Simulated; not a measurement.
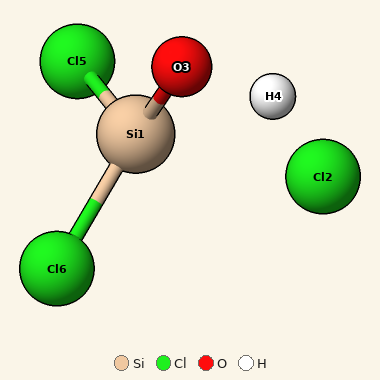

The system is the reacting system Cl₃HOSi (fragments Cl₃HOSi where the first distance is long, Cl₂OSi + ClH where the second is long); the picture shows the reference structure. 
- First axis: distance Cl2–H4 (bond that forms). Second axis: distance O3–H4 (bond that breaks).
- Relaxed at each point: all other coordinates.
- The scan uses an 8 × 8 grid.
- Points are written as (first, second).
- Energies: eV, counted from the lowest grid point.
- The reference is spin-restricted, so regions where a bond is pulled apart into radicals lie too high.
- Method: RKS B3LYP-D4/def2-SVP.

Its coordinates:

```xyz
6

Si    0.2699    0.2520    0.3396
Cl   -1.5577   -0.2147   -1.2859
O     0.7714   -1.2122   -0.0799
H    -0.2272   -1.2813   -0.8672
Cl    1.2892    1.8928   -0.2759
Cl   -0.5455    0.5636    2.1693
```

Range: distance Cl2–H4 (bond that forms) from 1.197 to 2.397 Å; distance O3–H4 (bond that breaks) from 0.873 to 2.073 Å.

What will the energy surface look like?

Answer. The lowest grid point is at (2.397 Å, 0.978 Å). It lies at the edge of the scanned range, so the true minimum may lie outside. Some other grid points that lie below all their computed neighbours, which need not make them true minima: (1.302 Å, 1.863 Å) (2.41 eV higher). The highest grid point, (1.197 Å, 0.873 Å), lies 7.00 eV above the lowest.

| second ↓, first → | 1.197 | 1.302 | 1.448 | 1.613 | 1.793 | 1.985 | 2.187 | 2.397 |
| --- | --- | --- | --- | --- | --- | --- | --- | --- |
| 2.073 | 2.63 | 2.41 | 2.61 | 3.12 | 3.70 | 4.19 | 4.54 | 4.76 |
| 1.863 | 2.67 | 2.41 | 2.53 | 2.92 | 3.33 | 3.67 | 3.91 | 4.06 |
| 1.661 | 2.77 | 2.44 | 2.42 | 2.61 | 2.83 | 3.01 | 3.14 | 3.21 |
| 1.469 | 2.99 | 2.54 | 2.28 | 2.22 | 2.22 | 2.23 | 2.24 | 2.24 |
| 1.289 | 3.44 | 2.75 | 2.15 | 1.80 | 1.58 | 1.42 | 1.31 | 1.23 |
| 1.124 | 4.26 | 3.14 | 2.16 | 1.50 | 1.05 | 0.74 | 0.53 | 0.39 |
| 0.978 | 5.46 | 3.94 | 2.56 | 1.60 | 0.95 | 0.50 | 0.20 | 0.00 |
| 0.873 | 7.00 | 5.15 | 3.46 | 2.26 | 1.46 | 0.92 | 0.56 | 0.32 |

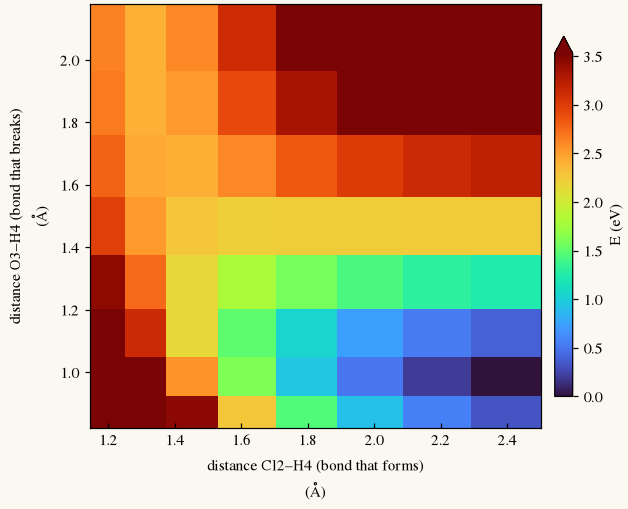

The picture shows one coloured cell a grid point, one colour for all values above the top of the scale.

Each point was launched as `dft run input.yaml --threads 1 --pin off --max-ram 2560MiB --backend cpu --events-out ev --progress --plain --runs-dir out`. The whole map (64 points run) took 17 min on 1 thread of Arm Neoverse V2, on a shared host.
